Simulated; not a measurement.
# Molecular dynamics, with input and output: GeH2ClF (part 1 of 2)

GeH2ClF, computed with RKS B3LYP-D4/def2-SVP.

It belongs to a series of runs on one base structure; here: dynamics from the start. Figures and captions count atoms from 1; the log counts them from 0 in places.

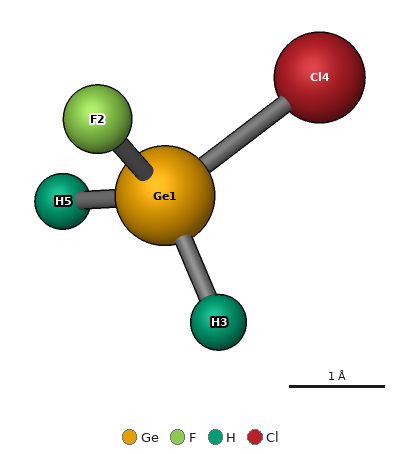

**Figure 1.** The input geometry (ball-and-stick view, seen at a tilt; atoms are numbered from 1 in the order of the input). Sticks mark near contacts.

**Results in brief**

```tsv
quantity	value
outcome	finished
mean temperature over the second half	1943 K
trajectory	100 steps, 50 fs
ensemble	nvt_langevin
temperature in the input	3000.0 K
time step	0.5 fs
potential energy (last step)	−71779.3738 eV
mean-field energy (last step)	−71779.2347 eV
largest force (length of the vector) (last step)	4.453 eV/Å
hardware	1 thread of AMD EPYC (Zen 3), 32 GiB of memory available, shared host
wall time	4.1 min
peak memory	0.17 GiB
```

So short a trajectory is not equilibrated. The logged temperature at the start can lie below the typed one, since it is counted over all degrees of freedom. The thermostat's set value was ramped during the run, so the run isn't at equilibrium.

**Input**
```yaml
crystal:
  periodic: [false, false, false]
  atoms:
    - { symbol: Ge, position_ang: [0.01234, -0.020802, -0.059509] }
    - { symbol: F, position_ang: [-0.003288, 0.005908, 1.68133] }
    - { symbol: H, position_ang: [1.479589, 0.055411, -0.496447] }
    - { symbol: Cl, position_ang: [-1.01543, 1.759505, -0.720367] }
    - { symbol: H, position_ang: [-0.787212, -1.253322, -0.496708] }
basis:
  gaussian: { orbitals: def2-SVP }
hamiltonian:
  xc: b3lyp
  dispersion: d4
md:
  timestep: 0.5
  n_steps: 100
  ensemble: nvt_langevin
  temperature: 3000.0
  initial_velocities: maxwell_boltzmann
  seed: 546880
  friction: 0.01
  temperature_schedule:
    - { n_steps: 25, end_temperature: 3000.0 }
    - { n_steps: 75, end_temperature: 6000.0 }
```

Command:
```bash
dft run input.yaml --threads 1 --pin off --max-ram 2048MiB --backend cpu --events-out ev --progress --plain --runs-dir out
```

**The program's output**
```
Engine: dft, x86_64-unknown-linux-gnu
Functional definition: B3LYP
  parameter a0 = 0.2
  parameter ax = 0.72
  parameter ac = 0.81
  exchange = (1 - a0 - ax)*slater_x + ax*b88_x + a0*exact_x
  correlation = (1 - ac)*vwn_rpa_c + ac*lyp_c
759 factors; integrals over basis functions are off by at most 3.3e-4 eV
mean field evaluation 1: about -71778.5528 eV, gradient 3.7e1 eV
mean field evaluation 2: about -71773.3435 eV, gradient 7.0e1 eV
mean field evaluation 4: about -71780.6191 eV, gradient 2.2e0 eV
mean field evaluation 8: about -71780.6341 eV, gradient 5.6e-2 eV
mean field -71780.63413848 eV, -2637.8896499277 hartree, gradient 1.4e-5 eV, S^2 0.000000; 0 other end points of the search recorded, 0 dependent functions left out
the calculation of the forces begins
reference -71780.63434075 eV, -2637.8896573612 hartree; 30, 30 occupied and 44, 44 virtual orbitals, 759 factors
md step     0: t =     0.00 fs  T =  2400.0 K (target 3000.0 K)  F+E_penalty+E_count = -71780.77575658 eV  E_kin = 1.551120 eV  (25 SCF iters)
these checks for a lower state are left out or cut short: starts, cluster_reference, orbital_swaps, neighbouring_geometries, increment
759 factors; integrals over basis functions are off by at most 3.3e-4 eV
mean field evaluation 16: about -71780.6244 eV, gradient 7.0e-1 eV
mean field -71780.63288565 eV, -2637.8896038871 hartree, gradient 7.9e-5 eV, S^2 0.000000; 0 other end points of the search recorded, 0 dependent functions left out
the calculation of the forces begins
reference -71780.63308822 eV, -2637.8896113315 hartree; 30, 30 occupied and 44, 44 virtual orbitals, 759 factors
md step     1: t =     0.50 fs  T =  2410.2 K (target 3000.0 K)  F+E_penalty+E_count = -71780.77427068 eV  E_kin = 1.557693 eV  (26 SCF iters, 3 dispersion substeps)
[... from here on the SCF iterations and repeated set-up lines of each step are left out, up to the last step ...]
md step     2: t =     1.00 fs  T =  2486.6 K (target 3000.0 K)  F+E_penalty+E_count = -71780.76985987 eV  E_kin = 1.607061 eV  (26 SCF iters, 3 dispersion substeps)
md step     3: t =     1.50 fs  T =  2505.9 K (target 3000.0 K)  F+E_penalty+E_count = -71780.76245857 eV  E_kin = 1.619590 eV  (26 SCF iters, 3 dispersion substeps)
md step     4: t =     2.00 fs  T =  2533.4 K (target 3000.0 K)  F+E_penalty+E_count = -71780.75170743 eV  E_kin = 1.637337 eV  (26 SCF iters, 3 dispersion substeps)
md step     5: t =     2.50 fs  T =  2606.1 K (target 3000.0 K)  F+E_penalty+E_count = -71780.73661658 eV  E_kin = 1.684328 eV  (25 SCF iters, 3 dispersion substeps)
md step     6: t =     3.00 fs  T =  2390.3 K (target 3000.0 K)  F+E_penalty+E_count = -71780.71649088 eV  E_kin = 1.544864 eV  (25 SCF iters, 3 dispersion substeps)
md step     7: t =     3.50 fs  T =  2602.9 K (target 3000.0 K)  F+E_penalty+E_count = -71780.69388107 eV  E_kin = 1.682252 eV  (25 SCF iters, 3 dispersion substeps)
md step     8: t =     4.00 fs  T =  2553.6 K (target 3000.0 K)  F+E_penalty+E_count = -71780.67237376 eV  E_kin = 1.650384 eV  (25 SCF iters, 3 dispersion substeps)
md step     9: t =     4.50 fs  T =  2563.8 K (target 3000.0 K)  F+E_penalty+E_count = -71780.64997332 eV  E_kin = 1.656962 eV  (25 SCF iters, 3 dispersion substeps)
md step    10: t =     5.00 fs  T =  2807.8 K (target 3000.0 K)  F+E_penalty+E_count = -71780.62544530 eV  E_kin = 1.814665 eV  (25 SCF iters, 3 dispersion substeps)
md step    11: t =     5.50 fs  T =  2954.3 K (target 3000.0 K)  F+E_penalty+E_count = -71780.59940870 eV  E_kin = 1.909342 eV  (26 SCF iters, 3 dispersion substeps)
md step    12: t =     6.00 fs  T =  2828.5 K (target 3000.0 K)  F+E_penalty+E_count = -71780.57208424 eV  E_kin = 1.828045 eV  (26 SCF iters, 3 dispersion substeps)
md step    13: t =     6.50 fs  T =  2930.3 K (target 3000.0 K)  F+E_penalty+E_count = -71780.54559092 eV  E_kin = 1.893835 eV  (26 SCF iters, 3 dispersion substeps)
md step    14: t =     7.00 fs  T =  2958.7 K (target 3000.0 K)  F+E_penalty+E_count = -71780.51908857 eV  E_kin = 1.912230 eV  (26 SCF iters, 3 dispersion substeps)
md step    15: t =     7.50 fs  T =  3046.9 K (target 3000.0 K)  F+E_penalty+E_count = -71780.49142734 eV  E_kin = 1.969205 eV  (26 SCF iters, 3 dispersion substeps)
md step    16: t =     8.00 fs  T =  2977.1 K (target 3000.0 K)  F+E_penalty+E_count = -71780.46112077 eV  E_kin = 1.924108 eV  (26 SCF iters, 3 dispersion substeps)
md step    17: t =     8.50 fs  T =  2815.5 K (target 3000.0 K)  F+E_penalty+E_count = -71780.42841235 eV  E_kin = 1.819677 eV  (26 SCF iters, 3 dispersion substeps)
md step    18: t =     9.00 fs  T =  2990.5 K (target 3000.0 K)  F+E_penalty+E_count = -71780.39398084 eV  E_kin = 1.932757 eV  (26 SCF iters, 3 dispersion substeps)
md step    19: t =     9.50 fs  T =  2809.9 K (target 3000.0 K)  F+E_penalty+E_count = -71780.35917318 eV  E_kin = 1.816068 eV  (26 SCF iters, 3 dispersion substeps)
md step    20: t =    10.00 fs  T =  2522.8 K (target 3000.0 K)  F+E_penalty+E_count = -71780.32852103 eV  E_kin = 1.630480 eV  (23 SCF iters, 3 dispersion substeps)
md step    21: t =    10.50 fs  T =  2704.4 K (target 3000.0 K)  F+E_penalty+E_count = -71780.30326771 eV  E_kin = 1.747877 eV  (24 SCF iters, 3 dispersion substeps)
md step    22: t =    11.00 fs  T =  2737.2 K (target 3000.0 K)  F+E_penalty+E_count = -71780.28484560 eV  E_kin = 1.769068 eV  (25 SCF iters, 3 dispersion substeps)
md step    23: t =    11.50 fs  T =  2879.3 K (target 3000.0 K)  F+E_penalty+E_count = -71780.27107745 eV  E_kin = 1.860896 eV  (26 SCF iters, 3 dispersion substeps)
md step    24: t =    12.00 fs  T =  2687.4 K (target 3000.0 K)  F+E_penalty+E_count = -71780.25606634 eV  E_kin = 1.736835 eV  (26 SCF iters, 3 dispersion substeps)
md step    25: t =    12.50 fs  T =  2773.0 K (target 3000.0 K)  F+E_penalty+E_count = -71780.23799908 eV  E_kin = 1.792175 eV  (27 SCF iters, 3 dispersion substeps)
md step    26: t =    13.00 fs  T =  2756.3 K (target 3020.0 K)  F+E_penalty+E_count = -71780.22011295 eV  E_kin = 1.781376 eV  (26 SCF iters, 3 dispersion substeps)
md step    27: t =    13.50 fs  T =  2743.8 K (target 3060.0 K)  F+E_penalty+E_count = -71780.20801229 eV  E_kin = 1.773306 eV  (26 SCF iters, 3 dispersion substeps)
md step    28: t =    14.00 fs  T =  2597.5 K (target 3100.0 K)  F+E_penalty+E_count = -71780.19978586 eV  E_kin = 1.678787 eV  (27 SCF iters, 3 dispersion substeps)
md step    29: t =    14.50 fs  T =  2882.7 K (target 3140.0 K)  F+E_penalty+E_count = -71780.19470604 eV  E_kin = 1.863088 eV  (26 SCF iters, 3 dispersion substeps)
md step    30: t =    15.00 fs  T =  2852.2 K (target 3180.0 K)  F+E_penalty+E_count = -71780.19389122 eV  E_kin = 1.843375 eV  (27 SCF iters, 3 dispersion substeps)
md step    31: t =    15.50 fs  T =  3070.1 K (target 3220.0 K)  F+E_penalty+E_count = -71780.19941400 eV  E_kin = 1.984210 eV  (26 SCF iters, 3 dispersion substeps)
md step    32: t =    16.00 fs  T =  3120.3 K (target 3260.0 K)  F+E_penalty+E_count = -71780.21087344 eV  E_kin = 2.016640 eV  (27 SCF iters, 3 dispersion substeps)
md step    33: t =    16.50 fs  T =  2864.1 K (target 3300.0 K)  F+E_penalty+E_count = -71780.22039724 eV  E_kin = 1.851041 eV  (26 SCF iters, 3 dispersion substeps)
md step    34: t =    17.00 fs  T =  2846.7 K (target 3340.0 K)  F+E_penalty+E_count = -71780.22568454 eV  E_kin = 1.839823 eV  (27 SCF iters, 3 dispersion substeps)
md step    35: t =    17.50 fs  T =  2988.3 K (target 3380.0 K)  F+E_penalty+E_count = -71780.22899412 eV  E_kin = 1.931346 eV  (27 SCF iters, 3 dispersion substeps)
md step    36: t =    18.00 fs  T =  2883.0 K (target 3420.0 K)  F+E_penalty+E_count = -71780.22808610 eV  E_kin = 1.863253 eV  (27 SCF iters, 3 dispersion substeps)
md step    37: t =    18.50 fs  T =  2766.5 K (target 3460.0 K)  F+E_penalty+E_count = -71780.22151540 eV  E_kin = 1.787969 eV  (27 SCF iters, 3 dispersion substeps)
md step    38: t =    19.00 fs  T =  2691.3 K (target 3500.0 K)  F+E_penalty+E_count = -71780.21165405 eV  E_kin = 1.739409 eV  (27 SCF iters, 3 dispersion substeps)
md step    39: t =    19.50 fs  T =  2598.0 K (target 3540.0 K)  F+E_penalty+E_count = -71780.20056161 eV  E_kin = 1.679063 eV  (27 SCF iters, 3 dispersion substeps)
md step    40: t =    20.00 fs  T =  2596.7 K (target 3580.0 K)  F+E_penalty+E_count = -71780.18749234 eV  E_kin = 1.678256 eV  (25 SCF iters, 3 dispersion substeps)
md step    41: t =    20.50 fs  T =  2682.0 K (target 3620.0 K)  F+E_penalty+E_count = -71780.17366112 eV  E_kin = 1.733370 eV  (26 SCF iters, 3 dispersion substeps)
md step    42: t =    21.00 fs  T =  2788.8 K (target 3660.0 K)  F+E_penalty+E_count = -71780.15994465 eV  E_kin = 1.802377 eV  (26 SCF iters, 3 dispersion substeps)
md step    43: t =    21.50 fs  T =  2656.2 K (target 3700.0 K)  F+E_penalty+E_count = -71780.14480584 eV  E_kin = 1.716679 eV  (25 SCF iters, 3 dispersion substeps)
md step    44: t =    22.00 fs  T =  2524.6 K (target 3740.0 K)  F+E_penalty+E_count = -71780.13352948 eV  E_kin = 1.631628 eV  (25 SCF iters, 3 dispersion substeps)
md step    45: t =    22.50 fs  T =  2300.5 K (target 3780.0 K)  F+E_penalty+E_count = -71780.12756226 eV  E_kin = 1.486833 eV  (25 SCF iters, 3 dispersion substeps)
md step    46: t =    23.00 fs  T =  2136.7 K (target 3820.0 K)  F+E_penalty+E_count = -71780.12604952 eV  E_kin = 1.380963 eV  (27 SCF iters, 3 dispersion substeps)
md step    47: t =    23.50 fs  T =  2071.3 K (target 3860.0 K)  F+E_penalty+E_count = -71780.13135454 eV  E_kin = 1.338651 eV  (26 SCF iters, 3 dispersion substeps)
md step    48: t =    24.00 fs  T =  2206.6 K (target 3900.0 K)  F+E_penalty+E_count = -71780.13743064 eV  E_kin = 1.426142 eV  (25 SCF iters, 3 dispersion substeps)
md step    49: t =    24.50 fs  T =  2237.6 K (target 3940.0 K)  F+E_penalty+E_count = -71780.14282938 eV  E_kin = 1.446166 eV  (25 SCF iters, 3 dispersion substeps)
md step    50: t =    25.00 fs  T =  2325.0 K (target 3980.0 K)  F+E_penalty+E_count = -71780.14727187 eV  E_kin = 1.502623 eV  (26 SCF iters, 3 dispersion substeps)
md step    51: t =    25.50 fs  T =  2194.9 K (target 4020.0 K)  F+E_penalty+E_count = -71780.14723099 eV  E_kin = 1.418585 eV  (26 SCF iters, 3 dispersion substeps)
md step    52: t =    26.00 fs  T =  2392.9 K (target 4060.0 K)  F+E_penalty+E_count = -71780.14080668 eV  E_kin = 1.546563 eV  (25 SCF iters, 3 dispersion substeps)
md step    53: t =    26.50 fs  T =  2255.0 K (target 4100.0 K)  F+E_penalty+E_count = -71780.12723366 eV  E_kin = 1.457407 eV  (25 SCF iters, 3 dispersion substeps)
md step    54: t =    27.00 fs  T =  1975.5 K (target 4140.0 K)  F+E_penalty+E_count = -71780.10901939 eV  E_kin = 1.276792 eV  (25 SCF iters, 3 dispersion substeps)
md step    55: t =    27.50 fs  T =  1914.6 K (target 4180.0 K)  F+E_penalty+E_count = -71780.08883047 eV  E_kin = 1.237425 eV  (26 SCF iters, 3 dispersion substeps)
md step    56: t =    28.00 fs  T =  1877.1 K (target 4220.0 K)  F+E_penalty+E_count = -71780.07045783 eV  E_kin = 1.213188 eV  (25 SCF iters, 3 dispersion substeps)
md step    57: t =    28.50 fs  T =  1764.3 K (target 4260.0 K)  F+E_penalty+E_count = -71780.05776947 eV  E_kin = 1.140260 eV  (25 SCF iters, 3 dispersion substeps)
md step    58: t =    29.00 fs  T =  1827.5 K (target 4300.0 K)  F+E_penalty+E_count = -71780.05385840 eV  E_kin = 1.181134 eV  (25 SCF iters, 3 dispersion substeps)
md step    59: t =    29.50 fs  T =  1795.2 K (target 4340.0 K)  F+E_penalty+E_count = -71780.05297290 eV  E_kin = 1.160230 eV  (25 SCF iters, 3 dispersion substeps)
md step    60: t =    30.00 fs  T =  1878.2 K (target 4380.0 K)  F+E_penalty+E_count = -71780.05823803 eV  E_kin = 1.213909 eV  (25 SCF iters, 3 dispersion substeps)
md step    61: t =    30.50 fs  T =  2011.0 K (target 4420.0 K)  F+E_penalty+E_count = -71780.06852800 eV  E_kin = 1.299740 eV  (26 SCF iters, 3 dispersion substeps)
md step    62: t =    31.00 fs  T =  2022.5 K (target 4460.0 K)  F+E_penalty+E_count = -71780.07801282 eV  E_kin = 1.307110 eV  (26 SCF iters, 3 dispersion substeps)
md step    63: t =    31.50 fs  T =  2296.6 K (target 4500.0 K)  F+E_penalty+E_count = -71780.08497876 eV  E_kin = 1.484314 eV  (25 SCF iters, 3 dispersion substeps)
md step    64: t =    32.00 fs  T =  1982.7 K (target 4540.0 K)  F+E_penalty+E_count = -71780.08590432 eV  E_kin = 1.281428 eV  (25 SCF iters, 3 dispersion substeps)
md step    65: t =    32.50 fs  T =  2194.3 K (target 4580.0 K)  F+E_penalty+E_count = -71780.08157161 eV  E_kin = 1.418189 eV  (25 SCF iters, 3 dispersion substeps)
md step    66: t =    33.00 fs  T =  2145.2 K (target 4620.0 K)  F+E_penalty+E_count = -71780.07254377 eV  E_kin = 1.386421 eV  (25 SCF iters, 3 dispersion substeps)
md step    67: t =    33.50 fs  T =  2017.6 K (target 4660.0 K)  F+E_penalty+E_count = -71780.06186397 eV  E_kin = 1.303965 eV  (25 SCF iters, 3 dispersion substeps)
md step    68: t =    34.00 fs  T =  1719.1 K (target 4700.0 K)  F+E_penalty+E_count = -71780.04930600 eV  E_kin = 1.111038 eV  (26 SCF iters, 3 dispersion substeps)
md step    69: t =    34.50 fs  T =  1477.8 K (target 4740.0 K)  F+E_penalty+E_count = -71780.03811251 eV  E_kin = 0.955086 eV  (25 SCF iters, 3 dispersion substeps)
md step    70: t =    35.00 fs  T =  1394.4 K (target 4780.0 K)  F+E_penalty+E_count = -71780.03628042 eV  E_kin = 0.901180 eV  (26 SCF iters, 3 dispersion substeps)
md step    71: t =    35.50 fs  T =  1473.9 K (target 4820.0 K)  F+E_penalty+E_count = -71780.04369727 eV  E_kin = 0.952613 eV  (26 SCF iters, 3 dispersion substeps)
md step    72: t =    36.00 fs  T =  1469.9 K (target 4860.0 K)  F+E_penalty+E_count = -71780.05669318 eV  E_kin = 0.950012 eV  (26 SCF iters, 3 dispersion substeps)
md step    73: t =    36.50 fs  T =  1364.2 K (target 4900.0 K)  F+E_penalty+E_count = -71780.07813621 eV  E_kin = 0.881690 eV  (26 SCF iters, 3 dispersion substeps)
md step    74: t =    37.00 fs  T =  1336.6 K (target 4940.0 K)  F+E_penalty+E_count = -71780.10789357 eV  E_kin = 0.863870 eV  (27 SCF iters, 3 dispersion substeps)
md step    75: t =    37.50 fs  T =  1508.5 K (target 4980.0 K)  F+E_penalty+E_count = -71780.14168536 eV  E_kin = 0.974964 eV  (26 SCF iters, 3 dispersion substeps)
md step    76: t =    38.00 fs  T =  1743.6 K (target 5020.0 K)  F+E_penalty+E_count = -71780.17764744 eV  E_kin = 1.126909 eV  (26 SCF iters, 3 dispersion substeps)
md step    77: t =    38.50 fs  T =  1682.9 K (target 5060.0 K)  F+E_penalty+E_count = -71780.20755338 eV  E_kin = 1.087662 eV  (26 SCF iters, 3 dispersion substeps)
md step    78: t =    39.00 fs  T =  1952.2 K (target 5100.0 K)  F+E_penalty+E_count = -71780.22919446 eV  E_kin = 1.261734 eV  (25 SCF iters, 3 dispersion substeps)
md step    79: t =    39.50 fs  T =  2015.3 K (target 5140.0 K)  F+E_penalty+E_count = -71780.24168303 eV  E_kin = 1.302502 eV  (25 SCF iters, 3 dispersion substeps)
md step    80: t =    40.00 fs  T =  2037.4 K (target 5180.0 K)  F+E_penalty+E_count = -71780.24641820 eV  E_kin = 1.316759 eV  (25 SCF iters, 3 dispersion substeps)
md step    81: t =    40.50 fs  T =  2132.2 K (target 5220.0 K)  F+E_penalty+E_count = -71780.24283838 eV  E_kin = 1.378063 eV  (25 SCF iters, 3 dispersion substeps)
md step    82: t =    41.00 fs  T =  2064.9 K (target 5260.0 K)  F+E_penalty+E_count = -71780.22859638 eV  E_kin = 1.334545 eV  (26 SCF iters, 3 dispersion substeps)
```
